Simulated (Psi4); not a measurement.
# Property calculation, with input and output: CH3P

System: CH3P (phosphethene), SMILES C=P.
Method: revTPSS/6-31+G**, RKS, dispersion D3(BJ), sfX2C (Psi4 1.11).

The geometry comes from this level: GFN2-xTB.

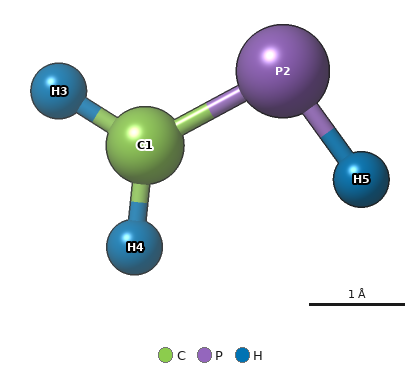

*The input geometry (ball-and-stick view, seen on its broad side; atoms are numbered from 1 in the order of the input).*

Bond lengths as drawn: C–H 1.08 Å, C–P 1.66 Å and H–P 1.41 Å.

Input (run.py)
```python
import psi4

psi4.set_memory('1600 MB')
psi4.set_num_threads(1)
psi4.core.set_output_file('run.log', False)

mol = psi4.geometry("""
0 1
C     -0.215490    -0.492820     0.091040
P      0.745240     0.776720     0.571430
H     -0.319450    -1.355480     0.729180
H     -0.760850    -0.526780    -0.836820
H      0.550550     1.598360    -0.554830
units angstrom
symmetry c1
no_reorient
no_com
""")

options = {'scf_type': 'df', 'relativistic': 'x2c'}
psi4.set_options(options)

energy_value, wavefunction = psi4.energy('revtpss-d3bj/6-31+G**', return_wfn=True)
psi4.oeprop(wavefunction, 'MAYER_INDICES', 'MBIS_CHARGES', title='REVTPSS-D3BJ')
print('E =', round(energy_value, 9))
```

Run on 1 thread of AMD EPYC (Zen 3), 24 GiB of memory available, shared host.

Launch command:
```bash
python run.py
```

The program's output
```
Relativistic analytic gradients are not implemented yet, re-routing to finite differences.

   => Loading Basis Set <=

    Name: 6-31+G**
    Role: ORBITAL
    Keyword: BASIS

   => REVTPSS-D3(BJ): Empirical Dispersion <=

        s6 =       1.000000
        s8 =       1.402300
        a1 =       0.442600
        a2 =       4.472300

         ---------------------------------------------------------
                                   SCF
                              RKS Reference
                        1 Threads,   1525 MiB Core
         ---------------------------------------------------------

  ==> Geometry <==

    Molecular point group: c1
    Full point group: C1

    Geometry (in Angstrom), charge = 0, multiplicity = 1:

       Center              X                  Y                   Z               Mass
    ------------   -----------------  -----------------  -----------------  -----------------
         C           -0.215490000000    -0.492820000000     0.091040000000    12.000000000000
         P            0.745240000000     0.776720000000     0.571430000000    30.973761998420
         H           -0.319450000000    -1.355480000000     0.729180000000     1.007825032230
         H           -0.760850000000    -0.526780000000    -0.836820000000     1.007825032230
         H            0.550550000000     1.598360000000    -0.554830000000     1.007825032230

  Running in c1 symmetry.

  Rotational constants: A =      3.13626  B =      0.32766  C =      0.29667 [cm^-1]
  Rotational constants: A =  94022.72187  B =   9823.04521  C =   8893.85768 [MHz]
  Nuclear repulsion =   48.777190341997532

  Charge       = 0
  Multiplicity = 1
  Electrons    = 24
  Nalpha       = 12
  Nbeta        = 12

  ==> Algorithm <==

  SCF Algorithm Type is DF.
  DIIS enabled.
  MOM disabled.
  Fractional occupation disabled.
  Guess Type is SAD.
  Energy threshold   = 1.00e-06
  Density threshold  = 1.00e-06
  Integral threshold = 1.00e-12

  ==> Primary Basis <==

  Basis Set: 6-31+G**
    Blend: 6-31+G**
    Number of shells: 27
    Number of basis functions: 57
    Number of Cartesian functions: 57
    Spherical Harmonics?: false
    Max angular momentum: 2

  ==> DFT Potential <==

   => LibXC <=

    Version 7.1.2

   => Composite Functional: REVTPSS-D3BJ2B <=

    revised TPSS Meta-GGA XC Functional

    Deriv               =              1
    GGA                 =           TRUE
    Meta                =           TRUE

    Exchange Hybrid     =          FALSE
    MP2 Hybrid          =          FALSE

   => Exchange Functionals <=

    1.0000   XC_MGGA_X_REVTPSS

   => Correlation Functionals <=

    1.0000   XC_MGGA_C_REVTPSS

   => LibXC Density Thresholds  <==

    XC_MGGA_C_REVTPSS:  1.00E-13
    XC_MGGA_X_REVTPSS:  1.00E-15

   => Molecular Quadrature <=

    Radial Scheme          =       TREUTLER
    Pruning Scheme         =           NONE
    Nuclear Scheme         =       TREUTLER

    Blocking Scheme        =         OCTREE
    BS radius alpha        =              1
    Pruning alpha          =              1
    Radial Points          =             75
    Spherical Points       =            302
    Total Points           =         109983
    Total Blocks           =            879
    Max Points             =            256
    Max Functions          =             57
    Weights Tolerance      =       1.00E-15

   => Loading Basis Set <=

    Name: (6-31+G** AUX)
    Role: JKFIT
    Keyword: DF_BASIS_SCF

   => Loading Basis Set <=

    Name: (6-31+G** AUX)
    Role: DECON
    Keyword: BASIS_RELATIVISTIC

  ==> Integral Setup <==

  DFHelper Memory: AOs need 0.009 GiB; user supplied 0.706 GiB.
  SCF_SUBTYPE=INCORE selected. In-core MEM_DF algorithm will be used.
  Using in-core AOs.

  ==> MemDFJK: Density-Fitted J/K Matrices <==

    J tasked:                   Yes
    K tasked:                    No
    wK tasked:                   No
    Memory [MiB]:               722
    Algorithm:                 Core
    Schwarz Cutoff:           1E-12
    Mask sparsity (%):       0.0616
    Fitting Condition:        1E-10

   => Auxiliary Basis Set <=

  Basis Set: (6-31+G** AUX)
    Blend: HEAVY-AUG-CC-PVDZ-JKFIT
    Number of shells: 95
    Number of basis functions: 326
    Number of Cartesian functions: 326
    Spherical Harmonics?: false
    Max angular momentum: 3

  Cached 100.0% of DFT collocation blocks in 0.412 [GiB].

 OEINTS: Using relativistic (X2C) overlap, kinetic, and potential integrals.
         ------------------------------------------------------------
         Spin-Free X2C Integrals at the One-Electron Level (SFX2C-1e)
         ------------------------------------------------------------

  ==> X2C Options <==

    Computational Basis: 6-31+G**
    X2C Basis: (6-31+G** AUX)
    The X2C Hamiltonian will be computed in the X2C Basis

    Comparing only 57 out of 109 elements of H_Dirac

    The 1-norm of |H_X2C - H_Dirac| is: 59.802320419761

    WARNING: The X2C and Dirac Hamiltonians have substatially different eigenvalues!
             This is probably caused by the recontraction of the basis set.

  Minimum eigenvalue in the overlap matrix is 1.9507068214E-03.
  Reciprocal condition number of the overlap matrix is 2.7944459863E-04.
    Using symmetric orthogonalization.

  ==> Pre-Iterations <==

  SCF Guess: Superposition of Atomic Densities via on-the-fly atomic UHF (no occupation information).

   -------------------------
    Irrep   Nso     Nmo
   -------------------------
     A         57      57
   -------------------------
    Total      57      57
   -------------------------

  ==> Iterations <==

                           Total Energy        Delta E     RMS |[F,P]|

   @DF-RKS iter SAD:  -381.44566113117583   -3.81446e+02   0.00000e+00
   @DF-RKS iter   1:  -381.48256616073252   -3.69050e-02   1.40195e-02 DIIS/ADIIS
   @DF-RKS iter   2:  -380.59705468415177    8.85511e-01   2.15344e-02 DIIS/ADIIS
   @DF-RKS iter   3:  -381.82401344123645   -1.22696e+00   2.61069e-03 DIIS/ADIIS
   @DF-RKS iter   4:  -381.82856019188404   -4.54675e-03   2.40272e-03 DIIS/ADIIS
   @DF-RKS iter   5:  -381.84336336482329   -1.48032e-02   3.16894e-04 DIIS/ADIIS
   @DF-RKS iter   6:  -381.84358406728012   -2.20702e-04   5.03956e-05 DIIS
   @DF-RKS iter   7:  -381.84358952799317   -5.46071e-06   1.74459e-05 DIIS
   @DF-RKS iter   8:  -381.84359026719204   -7.39199e-07   1.59404e-06 DIIS
   @DF-RKS iter   9:  -381.84359027243630   -5.24426e-09   4.25123e-07 DIIS
  Energy and wave function converged.

  ==> Post-Iterations <==

   Electrons on quadrature grid:
      Ntotal   =   24.0000082003 ; deviation = 8.200e-06

    Orbital Energies [Eh]
    ---------------------

    Doubly Occupied:

       1A    -76.883713     2A    -10.057398     3A     -6.420119
       4A     -4.549660     5A     -4.549070     6A     -4.544178
       7A     -0.685426     8A     -0.526955     9A     -0.417698
      10A     -0.349189    11A     -0.255356    12A     -0.251208

    Virtual:

      13A     -0.092710    14A     -0.009323    15A      0.021896
      16A      0.036414    17A      0.045422    18A      0.050540
      19A      0.078445    20A      0.087719    21A      0.101357
      22A      0.140215    23A      0.149426    24A      0.190875
      25A      0.211185    26A      0.399666    27A      0.427245
      28A      0.445970    29A      0.468348    30A      0.562242
      31A      0.620844    32A      0.624254    33A      0.634723
      34A      0.723957    35A      0.723981    36A      0.868509
      37A      0.961637    38A      0.993933    39A      1.020062
      40A      1.033691    41A      1.214184    42A      1.437797
      43A      1.725295    44A      1.985388    45A      2.033474
      46A      2.154667    47A      2.206154    48A      2.251434
      49A      2.450100    50A      2.491005    51A      2.595655
      52A      2.800535    53A      2.886037    54A      3.345863
      55A      3.486961    56A      3.531978    57A      4.324561

    Final Occupation by Irrep:
              A
    DOCC [    12 ]
    NA   [    12 ]
    NB   [    12 ]

  @DF-RKS Final Energy:  -381.84359027243630

   => Energetics <=

    Nuclear Repulsion Energy =             48.7771903419975317
    One-Electron Energy =                -622.2385452517282829
    Two-Electron Energy =                 221.2562247171382523
    DFT Exchange-Correlation Energy =     -29.6354214657236028
    Empirical Dispersion Energy =          -0.0030386141202191
    VV10 Nonlocal Energy =                  0.0000000000000000
    Total Energy =                       -381.8435902724363018

Computation Completed

Properties will be evaluated at   0.000000,   0.000000,   0.000000 [a0]

Properties computed using the SCF density matrix

 Multipole Moments:

 ------------------------------------------------------------------------------------
     Multipole            Electronic (a.u.)      Nuclear  (a.u.)        Total (a.u.)
 ------------------------------------------------------------------------------------

 L = 1.  Multiply by 2.5417464519 to convert [e a0] to [Debye]
 Dipole X            :        -17.9485886           17.6801076           -0.2684811
 Dipole Y            :        -16.0679763           15.8925589           -0.1754174
 Dipole Z            :        -16.2838845           15.9780501           -0.3058344
 Magnitude           :                                                    0.4431569

 ------------------------------------------------------------------------------------

	total time  =          9 seconds =       0.15 minutes

Properties will be evaluated at   0.000000,   0.000000,   0.000000 [a0]

Properties computed using the REVTPSS-D3BJ density matrix

  ==> Computing MBIS Charges <==

  Electron Count from Grid (Expected Number): 24.00001 (24.00000)
  Difference:  0.00001

  MBIS Charges: (a.u.)
   Center  Symbol  Z      Pop.       Charge
      1       C    6    6.500664   -0.500664
      2       P   15   14.904041    0.095959
      3       H    1    0.795978    0.204022
      4       H    1    0.798185    0.201815
      5       H    1    1.001141   -0.001141

  MBIS Dipoles: [e a0]
   Center  Symbol  Z        X           Y           Z
      1       C    6   -0.056748   -0.082501   -0.020992
      2       P   15   -0.103270    0.019856   -0.200602
      3       H    1   -0.000204   -0.032926    0.030937
      4       H    1   -0.020601    0.004213   -0.040301
      5       H    1   -0.012153    0.035772   -0.055538

  MBIS Quadrupoles: [e a0^2]
   Center  Symbol  Z      XX        XY        XZ        YY        YZ        ZZ
      1       C    6   -5.2395   -0.1599   -0.0781   -5.3751   -0.0274   -5.2198
      2       P   15   -9.8826   -0.1297   -0.3878   -9.6046   -0.2166   -10.0682
      3       H    1   -0.4081    0.0003    0.0072   -0.4174    0.0054   -0.4047
      4       H    1   -0.4189    0.0003   -0.0048   -0.4088   -0.0066   -0.4184
      5       H    1   -0.6334    0.0079   -0.0027   -0.6421    0.0195   -0.6595

  MBIS Octupoles: [e a0^3]
   Center  Symbol  Z      XXX       XXY       XXZ       XYY       XYZ       XZZ       YYY       YYZ       YZZ       ZZZ
      1       C    6   -0.2362   -0.1390    0.0726   -0.0924   -0.0408    0.1763   -0.1426   -0.2560   -0.0082    0.1926
      2       P   15    0.1373    0.6797   -0.6560    0.2632   -0.0959   -0.1545    1.1402    0.5770   -0.5426   -0.7061
      3       H    1    0.0079   -0.0047    0.0110   -0.0008   -0.0005    0.0105   -0.0110    0.0035   -0.0010    0.0323
      4       H    1   -0.0052    0.0015   -0.0055   -0.0041   -0.0012    0.0004    0.0142   -0.0139    0.0090   -0.0197
      5       H    1   -0.0059    0.0157   -0.0222    0.0052   -0.0061   -0.0047    0.0411    0.0002   -0.0111   -0.0311

  MBIS Radial Moments:
   Center  Symbol  Z      [a0^2]      [a0^3]      [a0^4]
      1       C    6   15.834351   40.142542   123.626347
      2       P   15   29.555484   84.123023   296.227754
      3       H    1    1.230218    2.178356    4.643056
      4       H    1    1.246147    2.222304    4.773606
      5       H    1    1.934995    3.810184    8.977463

  MBIS Valence Widths: [a0]
   Center  Symbol  Z     Width
      1       C    6    0.525496
      2       P   15    0.634005
      3       H    1    0.362231
      4       H    1    0.363774
      5       H    1    0.405490

  MBIS Valence Charges: (a.u.)
   Center  Symbol  Z     Charge
      1       C    6   -4.852543
      2       P   15   -5.939700
      3       H    1   -0.795978
      4       H    1   -0.798185
      5       H    1   -1.001141

  Mayer Bond Indices:

  Irrep: 1 Size: 5 x 5

                 1                   2                   3                   4                   5

    1     0.00000000000000     1.81384461754945     0.92738217520235     0.91940626545247    -0.01862098883398
    2     1.81384461754945     0.00000000000000     0.00908328784103     0.02491913409140     0.96079163810675
    3     0.92738217520235     0.00908328784103     0.00000000000000    -0.00684735716499     0.01173101849948
    4     0.91940626545247     0.02491913409140    -0.00684735716499     0.00000000000000     0.00146813625744
    5    -0.01862098883398     0.96079163810675     0.01173101849948     0.00146813625744     0.00000000000000

  Atomic Valences:

 #  #
 Irrep: 1
      1:    3.642012069370291
      2:    2.808638677588627
      3:    0.941349124377869
      4:    0.938946178636317
      5:    0.955369804029695
```

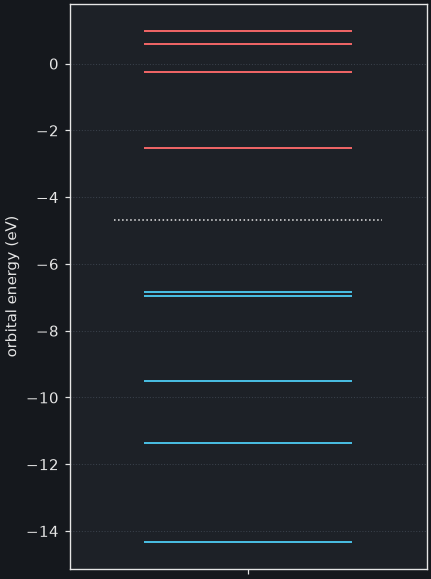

*Orbital energies near the frontier; the dotted line parts filled from empty levels, and levels within 0.02 eV of each other stand side by side.*

Highest filled −6.84 eV, lowest empty −2.52 eV, 4.32 eV apart.

Summary

```json
{"quantity": "outcome", "value": "converged"}
{"quantity": "total energy", "value": "−381.843590 hartree"}
{"quantity": "dispersion energy", "value": "−0.003039 hartree"}
{"quantity": "basis functions", "value": "57"}
{"quantity": "HOMO", "value": "−6.84 eV"}
{"quantity": "LUMO", "value": "−2.52 eV"}
{"quantity": "dipole moment", "value": "1.13 D"}
{"quantity": "wall time", "value": "13 s"}
{"quantity": "peak memory", "value": "0.64 GiB"}
```
